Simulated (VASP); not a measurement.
# HRh10O: core-level shifts, part 2 of 3

Which atoms of HRh10O bind their core electrons more tightly, and does the hole change the order?

VASP 6.6.1, plane waves and PAW; the level of theory is named at each step.

So far. Step 2 (Relaxation): The forces on the free atoms are under 0.05 eV/Å, while the fixed ones keep up to 1.1 eV/Å.

## (3) Initial state

Level of this step: PBEsol, no spin polarisation; plane waves and PAW (H, O, Rh_pv) (VASP).

The cell without a hole gives, with ICORELEVEL = 1, the Kohn-Sham core levels of the initial state.

INCAR

```
SYSTEM = HRh10O
PREC = Normal
ENCUT = 400
EDIFF = 1E-05
NELM = 120
ISMEAR = 0
SIGMA = 0.1
LREAL = Auto
ALGO = Fast
GGA = PS
NBANDS = 97
LASPH = .TRUE.
LORBIT = 11
LWAVE = .FALSE.
LCHARG = .FALSE.
KPAR = 2
NCORE = 4
ICORELEVEL = 1
ISIF = 0
LVHAR = .TRUE.
```

POSCAR

```
HRh10O
1.0
    5.4164379439      0.0000000000      0.0000000000
    0.0000000000      2.7082189719      0.0000000000
    0.0000000000      0.0000000000     24.6100000000
H O Rh
1 1 10
Direct
    0.3311342956      0.5000000000      0.7015580673
    0.2951971867      0.5000000000      0.6624620738
    0.9933460163      0.0000000000      0.6091368893
    0.5028831914      0.0000000000      0.6112434303
    0.2451617717      0.5000000000      0.5346503789
    0.7438962022      0.5000000000      0.5389580727
    0.0000000000      0.0000000000      0.4603819590
    0.5000000000      0.0000000000      0.4603819590
    0.2500000000      0.5000000000      0.3825680620
    0.7500000000      0.5000000000      0.3825680620
    0.0000000000      0.0000000000      0.3047541650
    0.5000000000      0.0000000000      0.3047541650
```

KPOINTS

```
Automatic mesh
0
Gamma
4 7 1
0 0 0
```

The projector-augmented-wave data sets are H, O and Rh_pv (PBE family, release 64).

On the command line:

```sh
mpirun -np 8 vasp_std
```

Log:

```text
[banner, memory and clock lines left out]
running    8 mpi-ranks, on    1 nodes
 distrk:  each k-point on    4 cores,    2 groups
 distr:  one band on    4 cores,    1 groups

 POSCAR found type information on POSCAR H O Rh
 POSCAR found :  3 types and      12 ions
 [... a notice as in an earlier step ...]

 LDA part: xc-table for (Slater+PW92), standard interpolation
 POSCAR, INCAR and KPOINTS ok, starting setup
 FFT: planning ... GRIDC
 FFT: planning ... GRID_SOFT
 FFT: planning ... GRID
 WAVECAR not read
 entering main loop
       N       E                     dE             d eps       ncg     rms          rms(c)
DAV:   1     0.149007257468E+04    0.14901E+04   -0.89728E+04  2968   0.131E+03
DAV:   2    -0.398354801365E+02   -0.15299E+04   -0.14759E+04  2544   0.435E+02
DAV:   3    -0.930482929481E+02   -0.53213E+02   -0.51054E+02  2567   0.835E+01
DAV:   4    -0.942355694657E+02   -0.11873E+01   -0.11824E+01  2534   0.118E+01
DAV:   5    -0.942739255303E+02   -0.38356E-01   -0.38340E-01  2855   0.196E+00    0.331E+01
RMM:   6    -0.894581747962E+02    0.48158E+01   -0.24862E+01  2436   0.189E+01    0.212E+01
RMM:   7    -0.172224476438E+03   -0.82766E+02   -0.23118E+01  2774   0.128E+01    0.641E+01
RMM:   8    -0.967030336297E+02    0.75521E+02   -0.92739E+00  2578   0.855E+00    0.280E+01
RMM:   9    -0.910988924270E+02    0.56041E+01   -0.84309E+00  2672   0.911E+00    0.223E+01
RMM:  10    -0.888375862046E+02    0.22613E+01   -0.28157E+00  2498   0.550E+00    0.127E+01
RMM:  11    -0.875749871669E+02    0.12626E+01   -0.13433E+00  2467   0.393E+00    0.863E+00
RMM:  12    -0.870847790826E+02    0.49021E+00   -0.26680E-01  2484   0.172E+00    0.456E+00
RMM:  13    -0.869837821002E+02    0.10100E+00   -0.45000E-02  2496   0.696E-01    0.312E+00
RMM:  14    -0.869591193311E+02    0.24663E-01   -0.95364E-03  2564   0.335E-01    0.239E+00
RMM:  15    -0.869830471064E+02   -0.23928E-01   -0.37648E-02  3030   0.632E-01    0.269E+00
RMM:  16    -0.869283318183E+02    0.54715E-01   -0.37378E-02  3040   0.649E-01    0.956E-01
RMM:  17    -0.869267241432E+02    0.16077E-02   -0.14838E-02  2617   0.418E-01    0.942E-01
RMM:  18    -0.869189731975E+02    0.77509E-02   -0.59818E-03  2510   0.291E-01    0.493E-01
RMM:  19    -0.869182762779E+02    0.69692E-03   -0.15225E-03  2500   0.130E-01    0.269E-01
RMM:  20    -0.869177966903E+02    0.47959E-03   -0.11774E-03  2554   0.119E-01    0.159E-01
RMM:  21    -0.869176045145E+02    0.19218E-03   -0.56686E-04  2537   0.677E-02    0.833E-02
RMM:  22    -0.869177619314E+02   -0.15742E-03   -0.28154E-04  2455   0.503E-02    0.848E-02
RMM:  23    -0.869181669666E+02   -0.40504E-03   -0.32093E-04  2524   0.447E-02    0.914E-02
RMM:  24    -0.869183462421E+02   -0.17928E-03   -0.16798E-04  2385   0.355E-02    0.603E-02
RMM:  25    -0.869185583677E+02   -0.21213E-03   -0.15074E-04  2470   0.300E-02    0.461E-02
RMM:  26    -0.869186982308E+02   -0.13986E-03   -0.37146E-05  1935   0.125E-02    0.163E-02
RMM:  27    -0.869187756390E+02   -0.77408E-04   -0.40611E-05  1911   0.889E-03    0.157E-02
RMM:  28    -0.869188949823E+02   -0.11934E-03   -0.23550E-05  1705   0.739E-03    0.864E-03
RMM:  29    -0.869189626781E+02   -0.67696E-04   -0.10524E-05  1463   0.509E-03    0.268E-03
RMM:  30    -0.869190589023E+02   -0.96224E-04   -0.75830E-06  1429   0.482E-03    0.239E-03
RMM:  31    -0.869191203229E+02   -0.61421E-04   -0.60976E-06  1284   0.404E-03    0.987E-04
RMM:  32    -0.869191484010E+02   -0.28078E-04   -0.35019E-06  1075   0.323E-03    0.617E-04
RMM:  33    -0.869191591315E+02   -0.10731E-04   -0.17736E-06   815   0.253E-03    0.441E-04
RMM:  34    -0.869191623310E+02   -0.31995E-05   -0.73354E-07   611   0.208E-03
   1 F= -.86919162E+02 E0= -.86877329E+02  d E =-.836661E-01
```

Wall time 88 s (8 MPI ranks of Intel Xeon Platinum 8488C (Sapphire Rapids), shared host); peak memory 1.5 GiB; 11 min of CPU time.

From OUTCAR (step 3):

```text
The static configuration has the point symmetry C_1h.

 Found     12 irreducible k-points:

   NELECT =     157.0000    total number of electrons

 the core state eigenenergies are
   1-
   2-  1s   -505.8693
   3-  1s -23028.4838  2s  -3333.6113  2p  -2986.7011  3s   -590.8807  3p   -476.8764
       3d   -294.7241  4s    -76.3094
   4-  1s -23028.8345  2s  -3334.0041  2p  -2987.0906  3s   -591.2586  3p   -477.2543
       3d   -295.1060  4s    -76.6477
   5-  1s -23029.0842  2s  -3334.2934  2p  -2987.3781  3s   -591.5100  3p   -477.5058
       3d   -295.3635  4s    -76.8309
   6-  1s -23029.3038  2s  -3334.5316  2p  -2987.6153  3s   -591.7309  3p   -477.7267
       3d   -295.5873  4s    -77.0171
   7-  1s -23029.0234  2s  -3334.2257  2p  -2987.3113  3s   -591.4346  3p   -477.4303
       3d   -295.2885  4s    -76.7396
   8-  1s -23029.0216  2s  -3334.2240  2p  -2987.3096  3s   -591.4323  3p   -477.4281
       3d   -295.2863  4s    -76.7364
   9-  1s -23029.0406  2s  -3334.2346  2p  -2987.3212  3s   -591.4317  3p   -477.4275
       3d   -295.2864  4s    -76.7092
  10-  1s -23029.0121  2s  -3334.2066  2p  -2987.2932  3s   -591.4048  3p   -477.4006
       3d   -295.2595  4s    -76.6853
  11-  1s -23028.3985  2s  -3333.5125  2p  -2986.6052  3s   -590.7394  3p   -476.7352
       3d   -294.5866  4s    -76.0802
  12-  1s -23028.3928  2s  -3333.5066  2p  -2986.5992  3s   -590.7339  3p   -476.7297
       3d   -294.5810  4s    -76.0758

 E-fermi :   2.1125

 k-point     1 :       0.0000    0.0000    0.0000
  band No.  band energies     occupation
    ...
     75       1.5421      2.00000
     76       1.9086      1.99606
     77       2.0028      1.87903
     78       2.0389      1.70161
     79       2.1447      0.64826
     80       2.1625      0.47901
     81       2.2995      0.00818
     82       2.4673      0.00000
     83       2.5106      0.00000
     84       2.5828      0.00000
    ...

 k-point     2 :       0.2500    0.0000    0.0000
  band No.  band energies     occupation
    ...
     76       1.5743      2.00000
     77       1.6653      2.00000
     78       1.6692      2.00000
     79       1.9555      1.97357
     80       1.9829      1.93305
     81       2.2190      0.13197
     82       2.2989      0.00836
     83       2.3132      0.00453
     84       2.4290      0.00001
     85       2.5695      0.00000
    ...

 POSITION                                       TOTAL-FORCE (eV/Angst)
 -----------------------------------------------------------------------------------
      1.79357      1.35411     17.26534         0.024081      0.000000      0.019379
      1.59892      1.35411     16.30319        -0.000156      0.000000      0.023044
      5.38040      0.00000     14.99086         0.028339      0.000000      0.038999
      2.72384      0.00000     15.04270        -0.001230      0.000000     -0.012750
      1.32790      1.35411     13.15775        -0.000382      0.000000     -0.032718
      4.02927      1.35411     13.26376         0.024644      0.000000      0.030944
      0.00000      0.00000     11.33000        -0.064050      0.000000     -0.545268
      2.70822      0.00000     11.33000        -0.034194      0.000000     -0.346302
      1.35411      1.35411      9.41500        -0.008859      0.000000     -0.705850
      4.06233      1.35411      9.41500         0.053865      0.000000     -0.589030
      0.00000      0.00000      7.50000        -0.016220      0.000000      1.062376
      2.70822      0.00000      7.50000        -0.005839      0.000000      1.057175
 -----------------------------------------------------------------------------------
    total drift:                                0.005414     -0.000000     -0.002086

  FREE ENERGIE OF THE ION-ELECTRON SYSTEM (eV)
  ---------------------------------------------------
  free  energy   TOTEN  =       -86.9191623310 eV

  energy  without entropy=      -86.8354962102  energy(sigma->0) =      -86.87732927

 total charge
# of ion       s       p       d       tot
------------------------------------------
    1        0.610   0.109   0.000   0.719
    2        1.590   3.474   0.000   5.064
    3        0.355   6.205   7.139  13.700
    4        0.365   6.258   7.082  13.705
    5        0.409   6.309   7.063  13.781
    6        0.424   6.332   7.039  13.795
    7        0.405   6.298   7.055  13.758
    8        0.406   6.298   7.055  13.758
    9        0.394   6.288   7.031  13.713
   10        0.396   6.288   7.034  13.718
   11        0.363   6.178   7.086  13.627
   12        0.362   6.178   7.087  13.627
--------------------------------------------------
tot          6.080  66.213  70.672 142.965

[... 7 parts as in an earlier step ...]

[... 5 further parts left out ...]
```

## (4) Core hole, atom Rh3

This step: final-state core hole with the electron kept at the Fermi level, PBEsol, no spin polarisation; plane waves and PAW (Rh_pv, H, O, Rh_pv) (VASP 6.6.1).

System of this step: HRh10O. The cell holds 12 atoms: 10 Rh, 1 H and 1 O. Its edges and angles: a = 5.416 Å, b = 2.708 Å, c = 24.610 Å, α = 90.0°, β = 90.0°, γ = 90.0°. It derives from Rh. Adsorbate: added OH, site hollow, coverage in monolayers 0.5, cell 2x1, faces one. Vacuum lies along c.

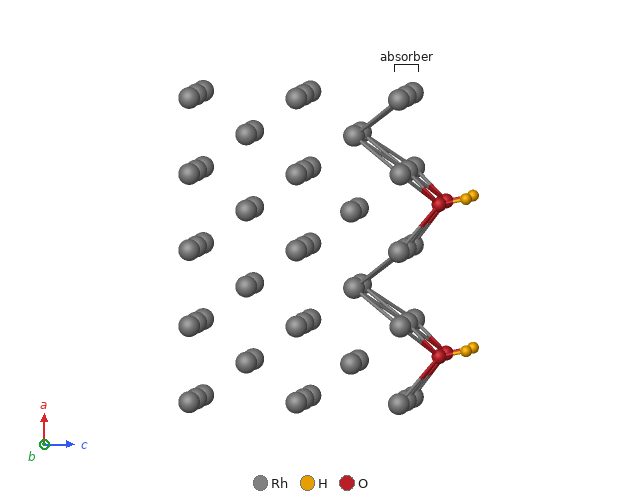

The cell of this step (rhodium grey, hydrogen orange, oxygen red). 2×2×1 cells are drawn. Some periodic images of atoms are drawn too.

A core electron of Rh3 (3d) is moved to the Fermi level; this atom comes first in POSCAR as a species of its own.

INCAR: that of step 3 with these lines changed.

```diff
@@ -12,3 +12,2 @@
 LASPH = .TRUE.
-LORBIT = 11
 LWAVE = .FALSE.
@@ -17,4 +16,7 @@
 NCORE = 4
-ICORELEVEL = 1
+ICORELEVEL = 2
+CLNT = 1
+CLN = 3
+CLL = 2
+CLZ = 1
 ISIF = 0
-LVHAR = .TRUE.
```

POSCAR: that of step 3 with these lines changed.

```diff
@@ -5,8 +5,8 @@
     0.0000000000      0.0000000000     24.6100000000
-H O Rh
-1 1 10
+Rh H O Rh
+1 1 1 9
 Direct
+    0.9933460163      0.0000000000      0.6091368893
     0.3311342956      0.5000000000      0.7015580673
     0.2951971867      0.5000000000      0.6624620738
-    0.9933460163      0.0000000000      0.6091368893
     0.5028831914      0.0000000000      0.6112434303
```

KPOINTS is that of step 3.

PAW data sets: Rh_pv, H, O and Rh_pv (PBE family, release 64).

On the command line:

```sh
mpirun -np 8 vasp_std
```

Log:

```text
[banner, memory and clock lines left out]
running    8 mpi-ranks, on    1 nodes
 distrk:  each k-point on    4 cores,    2 groups
 distr:  one band on    4 cores,    1 groups

 POSCAR found type information on POSCAR RhH O Rh
 POSCAR found :  4 types and      12 ions
 [... a notice as in an earlier step ...]

 LDA part: xc-table for (Slater+PW92), standard interpolation
 POSCAR, INCAR and KPOINTS ok, starting setup
 FFT: planning ... GRIDC
 FFT: planning ... GRID_SOFT
 FFT: planning ... GRID
 WAVECAR not read
 entering main loop
       N       E                     dE             d eps       ncg     rms          rms(c)
DAV:   1     0.119801118817E+04    0.11980E+04   -0.91663E+04  2952   0.133E+03
DAV:   2    -0.340014056861E+03   -0.15380E+04   -0.14842E+04  2542   0.440E+02
DAV:   3    -0.393459209178E+03   -0.53445E+02   -0.51180E+02  2591   0.843E+01
DAV:   4    -0.394683323602E+03   -0.12241E+01   -0.12205E+01  2509   0.121E+01
DAV:   5    -0.394727997325E+03   -0.44674E-01   -0.44664E-01  3016   0.210E+00    0.744E+01
RMM:   6    -0.434115009104E+03   -0.39387E+02   -0.42382E+01  2441   0.243E+01    0.610E+01
RMM:   7    -0.586964509724E+03   -0.15285E+03   -0.21370E+02  3279   0.344E+01    0.108E+02
RMM:   8    -0.481455201236E+03    0.10551E+03   -0.35580E+01  2649   0.172E+01    0.108E+02
RMM:   9    -0.448519162877E+03    0.32936E+02   -0.16289E+01  2532   0.120E+01    0.105E+02
RMM:  10    -0.452029829598E+03   -0.35107E+01   -0.10063E+01  2630   0.845E+00    0.110E+02
RMM:  11    -0.455029842863E+03   -0.30000E+01   -0.34934E+00  2676   0.516E+00    0.114E+02
RMM:  12    -0.457458880312E+03   -0.24290E+01   -0.11781E+00  3354   0.173E+00    0.116E+02
RMM:  13    -0.444095376023E+03    0.13364E+02   -0.16320E+01  3932   0.116E+01    0.111E+02
RMM:  14    -0.428468637387E+03    0.15627E+02   -0.21089E+01  3971   0.127E+01    0.110E+02
RMM:  15    -0.409098631007E+03    0.19370E+02   -0.14070E+01  3910   0.108E+01    0.120E+02
RMM:  16    -0.417234618023E+03   -0.81360E+01   -0.50490E+00  3517   0.597E+00    0.965E+01
RMM:  17    -0.451604808338E+03   -0.34370E+02   -0.84369E+01  4324   0.257E+01    0.979E+01
RMM:  18    -0.431894032726E+03    0.19711E+02   -0.10799E+01  3913   0.969E+00    0.889E+01
RMM:  19    -0.405557691061E+03    0.26336E+02   -0.14284E+01  3915   0.944E+00    0.512E+01
RMM:  20    -0.390667311274E+03    0.14890E+02   -0.86802E+00  3825   0.763E+00    0.205E+01
RMM:  21    -0.387853289923E+03    0.28140E+01   -0.80645E-01  2783   0.261E+00    0.159E+01
RMM:  22    -0.386240003945E+03    0.16133E+01   -0.44800E-01  2617   0.186E+00    0.152E+01
RMM:  23    -0.384090342372E+03    0.21497E+01   -0.61512E-01  2936   0.196E+00    0.127E+01
RMM:  24    -0.382063165317E+03    0.20272E+01   -0.89687E-01  3416   0.239E+00    0.107E+01
RMM:  25    -0.380923446417E+03    0.11397E+01   -0.48183E-01  3238   0.174E+00    0.112E+01
RMM:  26    -0.379863602144E+03    0.10598E+01   -0.11083E+00  3649   0.254E+00    0.817E+00
RMM:  27    -0.380002379169E+03   -0.13878E+00   -0.10188E-01  2545   0.919E-01    0.619E+00
RMM:  28    -0.380737358139E+03   -0.73498E+00   -0.11228E+00  3756   0.258E+00    0.108E+01
RMM:  29    -0.380399001501E+03    0.33836E+00   -0.27566E-02  2603   0.484E-01    0.844E+00
RMM:  30    -0.380231643941E+03    0.16736E+00   -0.11705E-02  2529   0.297E-01    0.739E+00
RMM:  31    -0.379793483363E+03    0.43816E+00   -0.23173E-01  3804   0.118E+00    0.151E+00
RMM:  32    -0.379778003313E+03    0.15480E-01   -0.99613E-03  2902   0.235E-01    0.766E-01
RMM:  33    -0.379773124832E+03    0.48785E-02   -0.78056E-03  2746   0.221E-01    0.620E-01
RMM:  34    -0.379774871202E+03   -0.17464E-02   -0.47290E-03  2697   0.223E-01    0.146E+00
RMM:  35    -0.379785336331E+03   -0.10465E-01   -0.78318E-03  2971   0.238E-01    0.133E+00
RMM:  36    -0.379775184528E+03    0.10152E-01   -0.39884E-03  2802   0.184E-01    0.624E-01
RMM:  37    -0.379772725077E+03    0.24595E-02   -0.34255E-03  2838   0.162E-01    0.533E-01
RMM:  38    -0.379773153918E+03   -0.42884E-03   -0.85145E-04  2371   0.820E-02    0.276E-01
RMM:  39    -0.379772828159E+03    0.32576E-03   -0.42787E-04  2218   0.653E-02    0.128E-01
RMM:  40    -0.379772864743E+03   -0.36584E-04   -0.96952E-05  2194   0.273E-02    0.887E-02
RMM:  41    -0.379773555734E+03   -0.69099E-03   -0.11092E-03  3250   0.777E-02    0.241E-01
RMM:  42    -0.379773194316E+03    0.36142E-03   -0.10820E-04  2279   0.276E-02    0.139E-01
RMM:  43    -0.379773094457E+03    0.99860E-04   -0.10034E-04  2336   0.244E-02    0.797E-02
RMM:  44    -0.379773086974E+03    0.74828E-05   -0.62929E-05  2114   0.181E-02
   1 F= -.37977309E+03 E0= -.37973539E+03  d E =-.754017E-01
```

It took 2 min on 8 MPI ranks; peak memory 1.5 GiB; 16 min of CPU time.

OUTCAR, selected parts (step 4):

```text
The static configuration has the point symmetry C_1h.

 Found     12 irreducible k-points:

   NELECT =     158.0000    total number of electrons

 the core state eigenenergies are
   1-  1s -23076.6648  2s  -3379.2811  2p  -3033.1099  3s   -617.6017  3p   -503.6729
       3d   -323.6132  4s    -79.9570
   2-
   3-  1s   -505.6959
   4-  1s -23028.9012  2s  -3334.0682  2p  -2987.1551  3s   -591.3190  3p   -477.3147
       3d   -295.1666  4s    -76.6993
   5-  1s -23029.0358  2s  -3334.2362  2p  -2987.3213  3s   -591.4632  3p   -477.4590
       3d   -295.3151  4s    -76.8057
   6-  1s -23029.1838  2s  -3334.4006  2p  -2987.4848  3s   -591.6131  3p   -477.6088
       3d   -295.4674  4s    -76.9262
   7-  1s -23029.1095  2s  -3334.3113  2p  -2987.3969  3s   -591.5192  3p   -477.5150
       3d   -295.3732  4s    -76.8225
   8-  1s -23029.1956  2s  -3334.3989  2p  -2987.4846  3s   -591.5997  3p   -477.5955
       3d   -295.4545  4s    -76.8870
   9-  1s -23029.1400  2s  -3334.3343  2p  -2987.4210  3s   -591.5304  3p   -477.5262
       3d   -295.3852  4s    -76.8058
  10-  1s -23029.0958  2s  -3334.2903  2p  -2987.3768  3s   -591.4886  3p   -477.4844
       3d   -295.3432  4s    -76.7693
  11-  1s -23028.4558  2s  -3333.5687  2p  -2986.6614  3s   -590.7975  3p   -476.7933
       3d   -294.6444  4s    -76.1428
  12-  1s -23028.5006  2s  -3333.6148  2p  -2986.7075  3s   -590.8412  3p   -476.8370
       3d   -294.6884  4s    -76.1808

 E-fermi :   2.0197

 k-point     1 :       0.0000    0.0000    0.0000
  band No.  band energies     occupation
    ...
     76       1.7277      1.99996
     77       1.8532      1.98150
     78       1.8624      1.97387
     79       1.9098      1.87984
     80       2.0221      0.97296
     81       2.1982      0.01162
     82       2.2858      0.00017
     83       2.3241      0.00002
     84       2.4793      0.00000
     85       2.5503      0.00000
    ...

 k-point     2 :       0.2500    0.0000    0.0000
  band No.  band energies     occupation
    ...
     77       1.5030      2.00000
     78       1.5404      2.00000
     79       1.7901      1.99884
     80       1.8113      1.99680
     81       1.9999      1.22084
     82       2.1453      0.07584
     83       2.1648      0.04015
     84       2.3264      0.00001
     85       2.4188      0.00000
     86       2.5375      0.00000
    ...

 POSITION                                       TOTAL-FORCE (eV/Angst)
 -----------------------------------------------------------------------------------
      5.38040      0.00000     14.99086         0.061443      0.000000      1.183509
      1.79357      1.35411     17.26534         0.094660      0.000000     -0.019932
      1.59892      1.35411     16.30319         0.339588      0.000000      0.059681
      2.72384      0.00000     15.04270        -0.359780      0.000000     -0.045651
      1.32790      1.35411     13.15775         0.470162      0.000000     -0.690564
      4.02927      1.35411     13.26376        -0.583251      0.000000     -0.765689
      0.00000      0.00000     11.33000        -0.064101      0.000000     -0.371136
      2.70822      0.00000     11.33000         0.022212      0.000000     -0.226798
      1.35411      1.35411      9.41500         0.045797      0.000000     -0.651241
      4.06233      1.35411      9.41500        -0.018967      0.000000     -0.547740
      0.00000      0.00000      7.50000         0.000037      0.000000      1.011266
      2.70822      0.00000      7.50000        -0.007802      0.000000      1.064295
 -----------------------------------------------------------------------------------
    total drift:                                0.006084     -0.000000     -0.000096

  FREE ENERGIE OF THE ION-ELECTRON SYSTEM (eV)
  ---------------------------------------------------
  free  energy   TOTEN  =      -379.7730869742 eV

  energy  without entropy=     -379.6976852671  energy(sigma->0) =     -379.73538612

[... 7 parts as in an earlier step ...]

[... 5 further parts left out ...]
```

Numbers from this step:

```
free energy (TOTEN)     : -379.7731 eV
energy at zero smearing : -379.7354 eV
Fermi energy            : 2.020 eV
```

This is the reference for holes on Rh.

(Part 2 of 3 ends here.)

[Lines on the potential files, build, host, timing and source positions are cut from VASP's logs without a mark.]

[Logs are printed without paths, hosts, clocks, repeated set-up lines and the standing remarks that a program may print on its own settings, such as how far it seeks lower states.]

[Hosts, paths, dates, database ids (printed as entryN), source tags and the programs' standing remarks are cut or masked in the printed files.]
